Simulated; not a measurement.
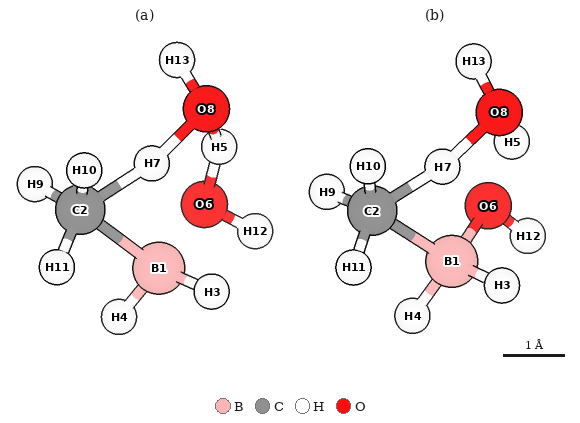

The structure of CH9BO2 (coarse preliminary run) before (left) and after (right) a relaxation, at one scale.

The picture is a ball-and-stick view, seen at a tilt.

The reaction that was planned forms B1–O6, H5–O8, C2–H7 and breaks B1–C2, H5–O6, H7–O8 (atoms numbered from 1 in input order).

Theory: RKS PBE0-D4/def2-SVP, partitioned rational-function steps on a Bofill-updated Hessian.

### Summarise the run.

H12 moves most after the best rigid fit: 0.34 Å. Largest moves by element: H 0.34 Å, O 0.16 Å, B 0.13 Å, C 0.08 Å. Near-neighbour distances that change, for instance: B1–O6 1.749 → 1.502 Å, H5–O8 1.277 → 1.045 Å, H5–O6 1.274 → 1.443 Å, B1–C2 1.854 → 1.782 Å. Among the angles between lasting bonds that change: H7–C2–H11 140.9° → 133.2°, H3–B1–H4 120.1° → 113.9°, H7–C2–H9 109.5° → 115.7°. The run took about 40 core-seconds on a shared host.
